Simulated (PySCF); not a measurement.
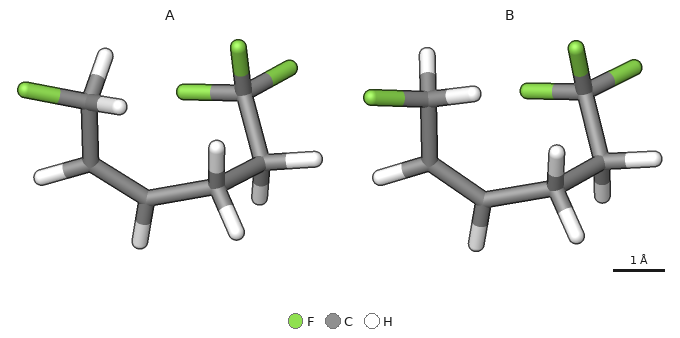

Two geometries of C₆H₈F₄, drawn at one scale. One is the start of a relaxation, the other its converged end. The picture is a stick view, seen at a tilt.

These are results of PySCF, PBE0-D3(BJ)/def2-SVP geometry optimisation, gas phase, not measurements. 

**Which geometry has the lower energy?**

Structure B is the relaxed one. The start comes from GFN2-xTB. Its atoms were then displaced at random by about 0.01 Å. An H atom moves most after the best rigid fit: 0.50 Å. Largest moves by element: H 0.50 Å, F 0.36 Å, C 0.08 Å. Among the contacts that change: C–H 1.068 → 1.096 Å, C–F 1.346 → 1.375 Å, C–C 1.354 → 1.336 Å, C–H 1.085 → 1.101 Å. Among the angles between lasting bonds that change: C–C–C 110.0° → 114.6°, F–C–H 105.5° → 108.7°, H–C–H 108.8° → 106.4°. Among other motions, groups turn about C–C by about 20°. After 11 geometry steps the energy has fallen by 4.18 kcal/mol. Cost: 5.4 min on 1 thread of Arm Neoverse N1, on a shared host.
